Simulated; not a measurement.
**The perfect armchair MoS2 nanoribbon (N = 9, bare edges)**

What gap, if any, does the armchair MoS2 nanoribbon (N = 9, bare edges) have, and how does it change under strain?

Main program and level: unnamed code; DFT PBE, plane waves, PAW; relaxation of a wire's period, in the first sound run; inputs show where later runs differ.

### 1. Starting point

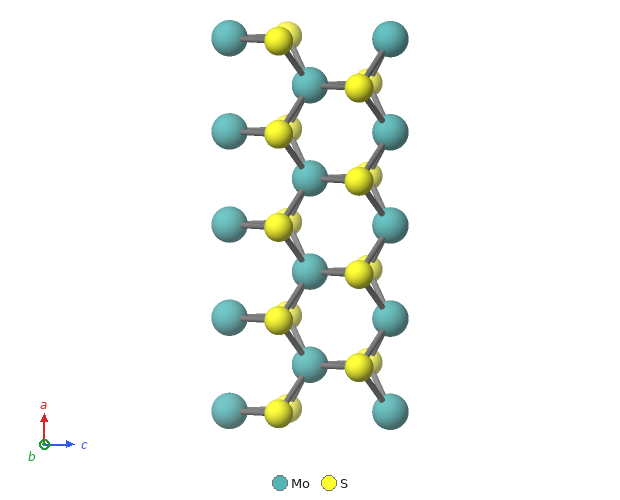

The cell as given, from the side, with the c axis across the page (molybdenum teal, sulfur yellow). Some periodic images of atoms are drawn too.

The cell holds 27 atoms: 9 Mo and 18 S. Cell: a = 19.720 Å, b = 10.120 Å, c = 5.508 Å, α = 90.0°, β = 90.0°, γ = 90.0°. Vacuum lies along a and b. The structure's axis is c.

### 2. Relaxation of atoms and period

Band widths follow the bond lengths, so the wire is relaxed first. The atoms and the third cell vector are free; the box across stays fixed as vacuum. Moments are seeded so that a magnetic state can form if it lies lower. A Fermi-Dirac smearing is set since the result may be a metal. The pressure printed is a third of the stress's trace over the whole box, vacuum included; only the stress along the axis is relaxed.

File input.yaml:

```yaml
crystal:
  lattice:
    - [19.72, 0.0, 0.0]
    - [0.0, 10.12, 0.0]
    - [0.0, 0.0, 5.5079215681]
  atoms:
    - { symbol: Mo, position: [0.177484787, 0.5, 0.0], spin: 0.3 }
    - { symbol: Mo, position: [0.338742394, 0.5, 0.0] }
    - { symbol: Mo, position: [0.5, 0.5, 0.0] }
    - { symbol: Mo, position: [0.661257606, 0.5, 0.0] }
    - { symbol: Mo, position: [0.822515213, 0.5, 0.0], spin: 0.3 }
    - { symbol: S, position: [0.177484787, 0.654150198, 0.333333333] }
    - { symbol: S, position: [0.177484787, 0.345849802, 0.333333333] }
    - { symbol: S, position: [0.338742394, 0.654150198, 0.333333333] }
    - { symbol: S, position: [0.338742394, 0.345849802, 0.333333333] }
    - { symbol: S, position: [0.5, 0.654150198, 0.333333333] }
    - { symbol: S, position: [0.5, 0.345849802, 0.333333333] }
    - { symbol: S, position: [0.661257606, 0.654150198, 0.333333333] }
    - { symbol: S, position: [0.661257606, 0.345849802, 0.333333333] }
    - { symbol: S, position: [0.822515213, 0.654150198, 0.333333333] }
    - { symbol: S, position: [0.822515213, 0.345849802, 0.333333333] }
    - { symbol: Mo, position: [0.25811359, 0.5, 0.5] }
    - { symbol: Mo, position: [0.419371197, 0.5, 0.5] }
    - { symbol: Mo, position: [0.580628803, 0.5, 0.5] }
    - { symbol: Mo, position: [0.74188641, 0.5, 0.5] }
    - { symbol: S, position: [0.25811359, 0.654150198, 0.833333333] }
    - { symbol: S, position: [0.25811359, 0.345849802, 0.833333333] }
    - { symbol: S, position: [0.419371197, 0.654150198, 0.833333333] }
    - { symbol: S, position: [0.419371197, 0.345849802, 0.833333333] }
    - { symbol: S, position: [0.580628803, 0.654150198, 0.833333333] }
    - { symbol: S, position: [0.580628803, 0.345849802, 0.833333333] }
    - { symbol: S, position: [0.74188641, 0.654150198, 0.833333333] }
    - { symbol: S, position: [0.74188641, 0.345849802, 0.833333333] }
magnetization:
  spin_polarized: true
kpoints:
  mp_grid: { grid: [1, 1, 15] }
scf:
  occupations: { method: fermi_dirac, width: 0.05 }
hamiltonian:
  xc: pbe
relax:
  cell: { fix: [a, b, alpha, beta, gamma] }
  max_steps: 45
  f_tol: 0.03
```

Launch:

```sh
$ dft run input.yaml --threads 4 --pin off --max-ram 16384MiB --backend cpu --events-out ev --progress --plain --runs-dir out
```

Numbers of over 12 decimals in the logs are rounded to 6 here.

Log:

```text
Engine: dft, x86_64-unknown-linux-gnu
Pseudopotentials: kind: paw
Pseudopotential: Mo, paw, valence charge 14, recommended cutoff 420 eV (normal), Mo.paw
Pseudopotential: S, paw, valence charge 6, recommended cutoff 420 eV (normal), S.paw
Functional definition: PBE
  parameter kappa = 0.804
  parameter beta = 0.066725
  exchange = pbe_x(kappa = kappa, mu = beta*pi^2/3)
  correlation = pbe_c(beta = beta)
Crystal: 27 atoms, lattice volume = 1099.196 Å³
Basis set: ecut = 420 eV, 21447 PW (Γ), exchange–correlation on 270×144×80 points (8 copies of the dense FFT grid, shifted against one another)
Bands: 145, of which v1, the nominal top of the filled ones, is band 117 counted from 1 (116 counted from 0)
Symmetry: 4 space group operations
Space group: Pmm2 (ITA 25), of the structure as read, at distance tolerance 1.0e-4 Å
Magnetic group: BNS 25.57 (UNI 155), of the structure as read, at distance tolerance 1.0e-4 Å
k-points: 8 of 15 (time reversal used)
Non-local potential: Mo, projectors of the file, l = 0: 3, l = 1: 2, l = 2: 2, l = 3: 1
Non-local potential: S, projectors of the file, l = 0: 2, l = 1: 2, l = 2: 2
PAW form: soft (Blöchl's): semilocal exchange-correlation on the pseudo side does not see the compensation charge
PAW one-centre angular grid: Mo, 590 points (default); XC on 64 Gauss nodes
PAW one-centre angular grid: S, 110 points (default); XC on 64 Gauss nodes
Initial density: superposition of atomic densities (neutral atoms: chi_scale 0, normalization atom)
Starting moments: Σ|m| = 0.6 μB on 2 of 27 sites
Initial wavefunctions: pseudopotential atomic-orbital guess
Functional: x = pbe(κ = 0.804, μ = 0.219515), c = pbe(β = 0.066725)
SCF iter   1: F=—  HF=-60870.842753 eV  |F-HF|=—  |Δ(HF+E_count)|=         —  Δρ=3.05e-2 (↑3.05e-2 ↓2.99e-2)  dr2=6.82e1  dr2_m=8.59e-3  M=0.148 μB ∫|m|=0.546 μB  β_m=0.30  ethr=3.10e-3  ⟨swp⟩=8.0  Hψ=10286  notcnv=0
Mixer restart at iter 1: flushing history
preconditioner: auto → LDOS  [metal: Δε(μ)=0.071 eV  Ē_g=8.108 eV  σ=0.050 eV  W_gap=0.34  n_scr=168 (ndim 8)  ℏωp=14.3 eV  f_vac=0.476  D(μ)=2.78/eV (n_scr^D=6)]
spin=Collinear: LDOS preconditioning applied to the charge; magnetization (m = ρ↑ − ρ↓) channel mixes plain (no charge-response kernel on spin).
SCF iter   2: F=—  HF=-60859.135927 eV  |F-HF|=—  |Δ(HF+E_count)|=    1.17e1  Δρ=1.24e-2 (↑1.24e-2 ↓1.21e-2)  dr2=1.54e1  dr2_m=5.87e-3  M=0.028 μB ∫|m|=0.564 μB  β_m=0.30  ethr=3.10e-3  ⟨swp⟩=3.0  Hψ=5150  notcnv=0  defer=235
preconditioner: auto → Resta (q_TF=auto, 2.108 Å⁻¹)  ε∞=4.9  [insulator: Δε(μ)=0.287 eV  Ē_g=7.246 eV  σ=0.050 eV  W_gap=0.89  n_scr=168 (ndim 8)  ℏωp=14.3 eV  f_vac=0.483  D(μ)=0.66/eV (n_scr^D=2)  ε∞_Penn≈4.9  vacuum switching on, ρ_ref=3.8e-3 e/Å³]
spin=Collinear: Resta preconditioning applied to the charge; magnetization (m = ρ↑ − ρ↓) channel mixes plain (no charge-response kernel on spin).
SCF iter   3: F=—  HF=-60857.586394 eV  |F-HF|=—  |Δ(HF+E_count)|=    1.55e0  Δρ=8.26e-3 (↑8.26e-3 ↓8.18e-3)  dr2=3.64e0  dr2_m=3.09e-3  M=0.051 μB ∫|m|=0.536 μB  β_m=0.42  ethr=3.10e-3  ⟨swp⟩=3.1  Hψ=3482  notcnv=0  defer=196
SCF iter   4: F=—  HF=-60856.905155 eV  |F-HF|=—  |Δ(HF+E_count)|=   6.81e-1  Δρ=4.34e-3 (↑4.34e-3 ↓4.33e-3)  dr2=1.59e0  dr2_m=1.17e-3  M=0.053 μB ∫|m|=0.470 μB  β_m=0.44  ethr=1.55e-3  ⟨swp⟩=3.1  Hψ=3452  notcnv=0  defer=196
SCF iter   5: F=—  HF=-60856.755462 eV  |F-HF|=—  |Δ(HF+E_count)|=   1.50e-1  Δρ=2.13e-3 (↑2.13e-3 ↓2.12e-3)  dr2=3.73e-1  dr2_m=6.51e-4  M=0.035 μB ∫|m|=0.425 μB  β_m=0.43  ethr=6.79e-4  ⟨swp⟩=3.9  Hψ=3973  notcnv=0  defer=200
SCF iter   6: F=—  HF=-60856.728101 eV  |F-HF|=—  |Δ(HF+E_count)|=   2.74e-2  Δρ=8.23e-4 (↑7.74e-4 ↓8.23e-4)  dr2=4.08e-2  dr2_m=4.05e-4  M=0.036 μB ∫|m|=0.377 μB  β_m=0.52  ethr=1.60e-4  ⟨swp⟩=2.1  Hψ=3113  notcnv=0  defer=200
SCF iter   7: F=—  HF=-60856.732772 eV  |F-HF|=—  |Δ(HF+E_count)|=         —  Δρ=6.23e-4 (↑6.23e-4 ↓4.93e-4)  dr2=1.93e-2  dr2_m=1.54e-3  M=0.015 μB ∫|m|=0.233 μB  β_m=0.52  ethr=1.74e-5  ⟨swp⟩=2.0  Hψ=3191  notcnv=0  defer=200
SCF iter   8: F=—  HF=-60856.732919 eV  |F-HF|=—  |Δ(HF+E_count)|=   1.47e-4  Δρ=3.59e-4 (↑3.59e-4 ↓2.92e-4)  dr2=3.62e-3  dr2_m=6.93e-4  M=0.011 μB ∫|m|=0.178 μB  β_m=0.76  ethr=8.25e-6  ⟨swp⟩=2.0  Hψ=3108  notcnv=0  defer=200
SCF iter   9: F=—  HF=-60856.735067 eV  |F-HF|=—  |Δ(HF+E_count)|=   2.15e-3  Δρ=4.09e-4 (↑4.05e-4 ↓4.09e-4)  dr2=1.70e-2  dr2_m=2.01e-4  M=0.007 μB ∫|m|=0.106 μB  β_m=0.49  ethr=1.55e-6  ⟨swp⟩=2.0  Hψ=3962  notcnv=0  defer=200  recentre
SCF iter  10: F=—  HF=-60856.733382 eV  |F-HF|=—  |Δ(HF+E_count)|=   1.69e-3  Δρ=1.14e-4 (↑1.08e-4 ↓1.14e-4)  dr2=1.48e-4  dr2_m=1.01e-4  M=0.005 μB ∫|m|=0.082 μB  β_m=0.76  ethr=1.55e-6  ⟨swp⟩=2.0  Hψ=3782  notcnv=0  defer=200
SCF iter  11: F=—  HF=-60856.733454 eV  |F-HF|=—  |Δ(HF+E_count)|=   7.26e-5  Δρ=5.03e-5 (↑4.22e-5 ↓5.03e-5)  dr2=3.13e-5  dr2_m=1.77e-5  M=0.002 μB ∫|m|=0.036 μB  β_m=0.88  ethr=6.31e-8  ⟨swp⟩=2.8  Hψ=4383  notcnv=0  defer=200
SCF iter  12: F=—  HF=-60856.733521 eV  |F-HF|=—  |Δ(HF+E_count)|=   6.63e-5  Δρ=3.70e-5 (↑3.50e-5 ↓3.70e-5)  dr2=1.16e-4  dr2_m=3.54e-6  M=0.001 μB ∫|m|=0.016 μB  β_m=0.88  ethr=1.34e-8  ⟨swp⟩=2.8  Hψ=4367  notcnv=0  defer=200
SCF iter  13: F=—  HF=-60856.733525 eV  |F-HF|=—  |Δ(HF+E_count)|=   4.61e-6  Δρ=3.63e-5 (↑3.46e-5 ↓3.63e-5)  dr2=1.31e-4  dr2_m=2.01e-6  M=0.001 μB ∫|m|=0.012 μB  β_m=0.67  ethr=1.34e-8  ⟨swp⟩=2.0  Hψ=4167  notcnv=0  defer=200
SCF iter  14: F=—  HF=-60856.733517 eV  |F-HF|=—  |Δ(HF+E_count)|=   8.03e-6  Δρ=1.69e-5 (↑1.69e-5 ↓1.68e-5)  dr2=2.97e-5  dr2_m=7.40e-7  M=0.000 μB ∫|m|=0.007 μB  β_m=0.62  ethr=1.34e-8  ⟨swp⟩=2.0  Hψ=3229  notcnv=0  defer=200
SCF iter  15: F=—  HF=-60856.733516 eV  |F-HF|=—  |Δ(HF+E_count)|=   1.64e-6  Δρ=7.66e-6 (↑7.66e-6 ↓7.07e-6)  dr2=4.11e-6  dr2_m=2.71e-7  M=0.000 μB ∫|m|=0.004 μB  β_m=0.59  ethr=1.27e-8  ⟨swp⟩=1.9  Hψ=2400  notcnv=0  defer=200
SCF iter  16: F=—  HF=-60856.733516 eV  |F-HF|=—  |Δ(HF+E_count)|=   3.29e-8  Δρ=3.31e-6 (↑3.31e-6 ↓2.93e-6)  dr2=1.98e-7  dr2_m=7.57e-8  M=0.000 μB ∫|m|=0.002 μB  β_m=0.69  ethr=1.76e-9  ⟨swp⟩=2.0  Hψ=3830  notcnv=0  defer=200
SCF iter  17: F=—  HF=-60856.733516 eV  |F-HF|=—  |Δ(HF+E_count)|=   1.67e-7  Δρ=1.85e-6 (↑1.58e-6 ↓1.85e-6)  dr2=1.12e-7  dr2_m=2.00e-8  M=0.000 μB ∫|m|=0.001 μB  β_m=0.69  ethr=8.45e-11  ⟨swp⟩=2.8  Hψ=4331  notcnv=0  defer=200
SCF iter  18: F=—  HF=-60856.733516 eV  |F-HF|=—  |Δ(HF+E_count)|=   3.23e-8  Δρ=1.24e-6 (↑1.24e-6 ↓9.33e-7)  dr2=7.90e-8  dr2_m=6.15e-9  M=0.000 μB ∫|m|=0.001 μB  β_m=0.64  ethr=4.80e-11  ⟨swp⟩=2.0  Hψ=4204  notcnv=0  defer=200
[...]
SCF iter   2: F=—  HF=-60857.461631 eV  |F-HF|=—  |Δ(HF+E_count)|=   1.96e-4  Δρ=1.08e-6 (↑1.08e-6 ↓1.06e-6)  dr2=1.20e-8  dr2_m=4.56e-12  M=0.000 μB ∫|m|=0.000 μB  β_m=0.58  ethr=2.56e-11  ⟨swp⟩=3.2  Hψ=6113  notcnv=0
SCF iter   3: F=—  HF=-60857.461631 eV  |F-HF|=—  |Δ(HF+E_count)|=   6.07e-9  Δρ=5.29e-7 (↑5.29e-7 ↓5.23e-7)  dr2=7.42e-9  dr2_m=1.09e-12  M=0.000 μB ∫|m|=0.000 μB  β_m=0.61  ethr=5.12e-12  ⟨swp⟩=2.0  Hψ=3354  notcnv=0
SCF iter   4: F=—  HF=-60857.461631 eV  |F-HF|=—  |Δ(HF+E_count)|=   1.30e-9  Δρ=2.04e-7 (↑2.04e-7 ↓2.03e-7)  dr2=3.71e-9  dr2_m=2.27e-13  M=0.000 μB ∫|m|=0.000 μB  β_m=0.55  ethr=3.17e-12  ⟨swp⟩=2.0  Hψ=3208  notcnv=0
SCF iter   5: F=—  HF=-60857.461631 eV  |F-HF|=—  |Δ(HF+E_count)|=  1.67e-10  Δρ=8.43e-8 (↑8.43e-8 ↓8.29e-8)  dr2=7.64e-10  dr2_m=7.43e-14  M=0.000 μB ∫|m|=0.000 μB  β_m=0.51  ethr=1.58e-12  ⟨swp⟩=1.6  Hψ=2352  notcnv=0
SCF iter   6: F=-60857.461631 eV  HF=-60857.461631 eV  |F-HF|=6.55e-11  |Δ(HF+E_count)|=  5.82e-11  Δρ=3.10e-8 (↑2.99e-8 ↓3.10e-8)  dr2=5.12e-11  dr2_m=3.05e-14  M=0.000 μB ∫|m|=0.000 μB  ethr=1.00e-12  ⟨swp⟩=3.0  Hψ=7094  notcnv=0
the starting moments were not kept: the SCF closed with an absolute magnetisation of 1.3e-6 μB, where they sum to 0.6 μB in size (2 sites). That is at most 0.1 of that sum. Measured as dr2_m measures the in/out step, that magnetisation stands 6.0e-14 eV from none, at or under the dr2_threshold of 2.7e-10 eV: it is no larger than a step whose dr2_m would equal this threshold.
SCF 7 converged in 6 iterations: F = -60857.461631 eV  dr2 = 5.12e-11
relax step   7: F+E_penalty+E_count = -60857.46163067 eV  Δ(F+E_penalty+E_count) = +2.907e-4 eV  max|allowed force component| = 2.634e-2 eV/Å  Δτ_max = 0.0000 Å  P = +0.022 GPa  Ω = 1092.995 Å³  fix = [a, b, alpha, beta, gamma]  reactions: a +0.003, b +0.048 GPa  stress off target by 1.64e-2 GPa on what of the cell is left free  SCF on the basis re-selected at this cell (its energy is not comparable with the rows above)  (6 SCF iters)
basis re-selected at this cell: Δ(F+E_penalty+E_count) = +2.907e-4 eV, ΔP = +0.000 GPa vs the last step (what re-selecting the basis moved, of the pressure what is left beyond the Pulay correction that the steps carried, after the strain that the cell walked since its last selection, with what the two solves' SCF thresholds leave and, on support functions, any second-order correction that the steps lacked; it is no m [...]
SCF converged after 6 iterations
Magnetization: 0.0000 μB (117.0000 up, 117.0000 down)
Absolute magnetization: 0.0000 μB (∫|ρ↑−ρ↓|, with the PAW one-centre terms)
Spin contamination: 0.0000 ħ² per cell (⟨S²⟩ above its minimum at these occupations)
Per-site moments (μB) at R_I (Å): [(1.7167742842752072e-7, 0.943066), (-6.767321856284218e-8, 0.992952), (1.7021002974645248e-8, 0.992785), (-6.767321856528385e-8, 0.992952), (1.7167742834898917e-7, 0.943066), (-3.9135535714027785e-8, 0.943066), (-3.913553563310388e-8, 0.943066), (2.872544250504149e-9, 0.995309), (2.8725443033930967e-9, 0.995309), (-4.09191183129607e-9, 0.992785), (-4.091911806895253e-9, 0.992785), ( [...]
Free energy (F): -60857.461631 eV
Harris-Foulkes:  -60857.461631 eV  (|F-HF|=6.55e-11)
Internal energy: -60857.456677 eV  (E = F + TS)
E sigma→0 (E₀):  -60857.459154 eV
Entropy (-TS):   -0.004953 eV (-0.183 meV/atom)
Fermi energy:    1.834012 eV
--- Per-component energies (eV) ---
  E_band       = -3459.186987
  E_kinetic    = 5888.340233
  E_local      = -67424.041110  (includes V_loc(G=0)·N_el)
  E_nonlocal   = 1795.693195
  E_hartree    = 30645.320071
  E_xc         = -3395.145308
  E_vxc        = -3628.909664  (∫ρ·V_xc dr)
  E_paw        = -39614.372925  (= ΣΔE_a)
  E_vpaw       = -1380.909804  (= ΣTr[D̂ρ^β])
  E_aug_tail   = 0.000384  (compensation charges beyond the density's cutoff)
  E_ewald      = 11246.748783
  E_smearing   = -0.004953  (= −TS)
  E_closure    = 0.000000  (closes the sum)
  Σ components = -60857.461631   (vs F -60857.461631, Δ=0.00e0)
--- Forces (eV/Å), atoms counted from 1 ---
  atom   1  Mo     0.02634324    -0.00000000    -0.02260773
  atom   2  Mo    -0.00089296     0.00000000    -0.00400454
  atom   3  Mo    -0.00000000     0.00000000    -0.00355406
  atom   4  Mo     0.00089296    -0.00000000    -0.00400454
  atom   5  Mo    -0.02634324     0.00000000    -0.02260773
  atom   6  S     -0.00988941     0.01152040     0.01184405
  atom   7  S     -0.00988941    -0.01152040     0.01184405
  atom   8  S     -0.00279729    -0.00090552     0.00025044
  atom   9  S     -0.00279729     0.00090552     0.00025044
  atom  10  S      0.00000000    -0.00239146     0.00187956
  atom  11  S     -0.00000000     0.00239146     0.00187956
  atom  12  S      0.00279729    -0.00090552     0.00025044
  atom  13  S      0.00279729     0.00090552     0.00025044
  atom  14  S      0.00988941     0.01152040     0.01184405
  atom  15  S      0.00988941    -0.01152040     0.01184405
  atom  16  Mo     0.00690165    -0.00000000     0.00943230
  atom  17  Mo    -0.00281655     0.00000000     0.00078950
  atom  18  Mo     0.00281655    -0.00000000     0.00078950
  atom  19  Mo    -0.00690165     0.00000000     0.00943230
  atom  20  S     -0.00272833    -0.00380643    -0.00430928
  atom  21  S     -0.00272833     0.00380643    -0.00430928
  atom  22  S     -0.00003454    -0.00121618     0.00035859
  atom  23  S     -0.00003454     0.00121618     0.00035859
  atom  24  S      0.00003454    -0.00121618     0.00035859
  atom  25  S      0.00003454     0.00121618     0.00035859
  atom  26  S      0.00272833    -0.00380643    -0.00430928
  atom  27  S      0.00272833     0.00380643    -0.00430928
  max |Σ_I F_I| component: 6.71e-7 eV/Å
--- Stress (GPa, compression-positive) ---
        0.002627      -0.000000      -0.000000
       -0.000000       0.048440      -0.000000
       -0.000000      -0.000000       0.016356
  P = ⅓ Tr σ = 0.0225 GPa (0.225 kbar)
--- Relaxed structure (6 steps of the walk, 6 accepted, 1 SCFs on fresh bases) ---
  F+E_penalty+E_count = -60857.46163067 eV   max|allowed force component| = 2.634e-2 eV/Å   (the final SCF, on the basis selected at the relaxed cell)
  cell:  # Å, volume = 1092.9954 Å³
    - [19.72, 0.0, 0.0]
    - [0.0, 10.12, 0.0]
    - [0.0, 0.0, 5.476851]
  atoms:
    - { symbol: Mo, position: [0.185968, 0.5, 0.021887] }
    - { symbol: Mo, position: [0.338210, 0.5, -0.00566464] }
    - { symbol: Mo, position: [0.500000, 0.5, 0.00113929] }
    - { symbol: Mo, position: [0.661790, 0.5, -0.00566464] }
    - { symbol: Mo, position: [0.814032, 0.5, 0.021887] }
    - { symbol: S, position: [0.172893, 0.653657, 0.324248] }
    - { symbol: S, position: [0.172893, 0.346343, 0.324248] }
    - { symbol: S, position: [0.336627, 0.651564, 0.334375] }
    - { symbol: S, position: [0.336627, 0.348436, 0.334375] }
    - { symbol: S, position: [0.500000, 0.655308, 0.333937] }
    - { symbol: S, position: [0.500000, 0.344692, 0.333937] }
    - { symbol: S, position: [0.663373, 0.651564, 0.334375] }
    - { symbol: S, position: [0.663373, 0.348436, 0.334375] }
    - { symbol: S, position: [0.827107, 0.653657, 0.324248] }
    - { symbol: S, position: [0.827107, 0.346343, 0.324248] }
    - { symbol: Mo, position: [0.253439, 0.5, 0.508390] }
    - { symbol: Mo, position: [0.419407, 0.5, 0.499565] }
    - { symbol: Mo, position: [0.580593, 0.5, 0.499565] }
    - { symbol: Mo, position: [0.746561, 0.5, 0.508390] }
    - { symbol: S, position: [0.258342, 0.657923, 0.828685] }
    - { symbol: S, position: [0.258342, 0.342077, 0.828685] }
    - { symbol: S, position: [0.419459, 0.654665, 0.833350] }
    - { symbol: S, position: [0.419459, 0.345335, 0.833350] }
    - { symbol: S, position: [0.580541, 0.654665, 0.833350] }
    - { symbol: S, position: [0.580541, 0.345335, 0.833350] }
    - { symbol: S, position: [0.741658, 0.657923, 0.828685] }
    - { symbol: S, position: [0.741658, 0.342077, 0.828685] }
```

Wall time 10 min (4 threads of Intel Xeon Platinum 8259CL at 2.50GHz (Skylake/Cascade Lake), shared host); peak memory 4 GiB.

(Part 1 of 4 ends here.)

[Logs are printed without paths, hosts, clocks, repeated set-up lines and the standing remarks that a program may print on its own settings, such as how far it seeks lower states.]

[Hosts, paths, dates, database ids (printed as entryN), source tags and the programs' standing remarks are cut or masked in the printed files.]
